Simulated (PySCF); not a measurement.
# C4H12B2S: what the fields show

Input

```
{"job": {"kind": "nmr", "xc": "PBE0", "basis": "pcSseg-1"}, "charge": 0, "multiplicity": 1}
B     -0.136071    -1.963888    -0.449834
C     -0.315076    -0.435340    -0.151992
B      0.521942    -0.263572     1.191171
S      2.236017     0.124337     1.268270
C      2.791223     0.309499    -0.465117
C     -1.773163     0.024492     0.018250
C     -1.866243     1.525454     0.272646
H      0.828016    -2.356302    -0.987079
H     -0.949272    -2.729795    -0.104805
H      0.139422     0.164256    -0.947705
H      0.019835    -0.412435     2.237579
H      3.859483     0.494201    -0.433825
H      2.584598    -0.602124    -1.014145
H      2.283249     1.155526    -0.917379
H     -2.230522    -0.513193     0.849620
H     -2.337725    -0.218362    -0.885853
H     -1.321636     1.791486     1.176821
H     -1.439983     2.083855    -0.559605
H     -2.903898     1.831154     0.389937
```

Launched as:

```sh
OMP_NUM_THREADS=1 python probes_run.py task.json out
```

Geometry: GFN2-xTB.

Theory: PBE0/pcSseg-1, SCF density, gas phase, non-relativistic in PySCF.

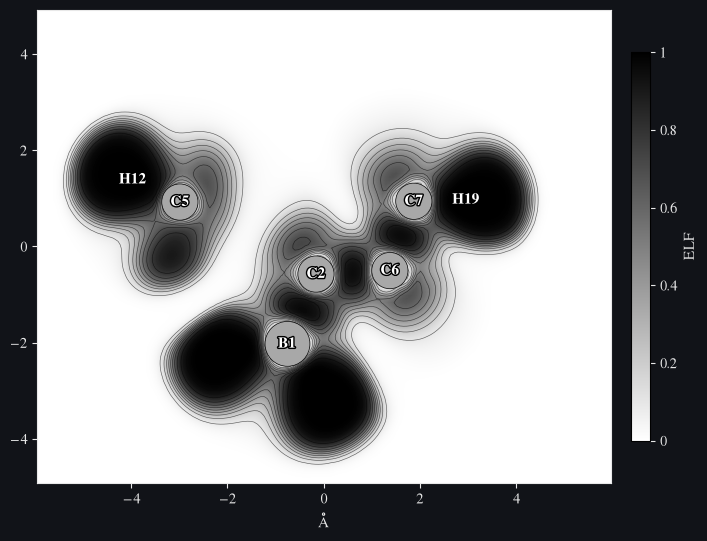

Figure 1. Electron localisation function on the plane of atoms C6, C7 and H19. Grey discs cover the atomic cores.

### Describe what can be read from this map.

Atoms in the plane: B, C and H. C–C (1.53 Å): the ELF peaks at about 0.95 between the atoms, as expected for a shared electron pair. C–B (1.57 Å): the ELF peaks at about 0.95 between the atoms (a covalent bond). C–H (1.08 Å): the ELF climbs to about 1 towards the hydrogen, as it does in any bond to H; an ordinary covalent bond to hydrogen.

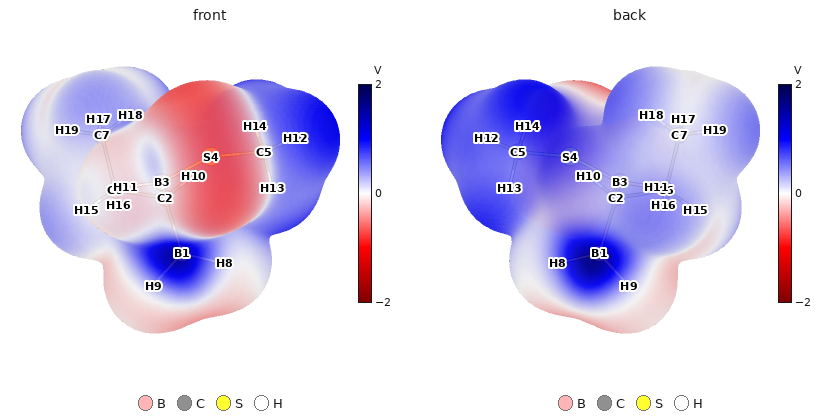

Figure 2. The molecular electrostatic potential painted on the density surface at 0.002 e/bohr³, seen from the front and from behind; red is negative and blue positive.

### Where is the surface potential most negative and most positive?

The most negative region (about −0.7 V) lies over S4, the most positive (about +1.5 V) over B1.

The PBE0/pcSseg-1 NMR shielding run behind this (19 atoms in its input) took 36 s of wall time on one thread of Arm Neoverse V2, with a peak memory of 0.84 GiB. The host was shared, so the time is rough.
